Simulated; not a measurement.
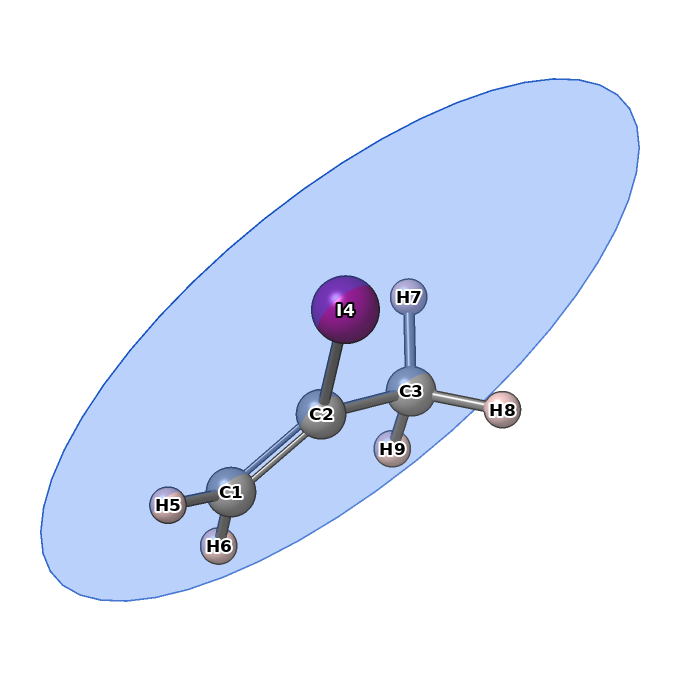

A disc through the centre of mass is drawn in. Atoms fade into the background with distance from the viewer. The computed structure is the end point of a PBE0-D4/def2-TZVP optimisation. No frequency run is at hand to confirm it as a minimum.

**Is the plane of the disc a mirror plane of the structure?**

Yes. The reflection leaves C1, C2, C3, I4, H5, H6, H9 in place and moves H7 ↔ H8. The point group is Cs.

The PBE0-D4/def2-TZVP relaxation behind this (9 atoms in its input) took 18 s on 4 threads of Arm Neoverse V1. The host was shared, and the program was a development build.
